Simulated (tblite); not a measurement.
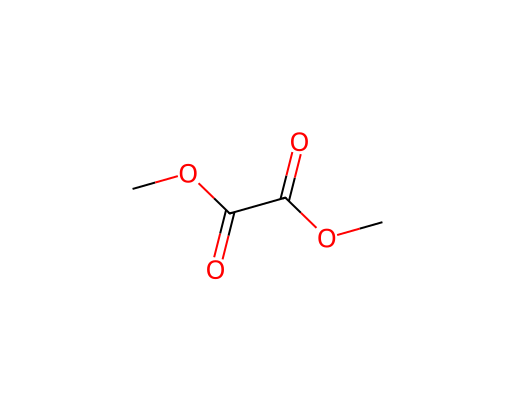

The picture comes from a calculation with tblite.

### Write the SMILES.

COC(=O)C(=O)OC

### Give the formula, hydrogens included.

C4H6O4.

### An optimisation with GFN2-xTB gave a structure of which point group?

C2h.
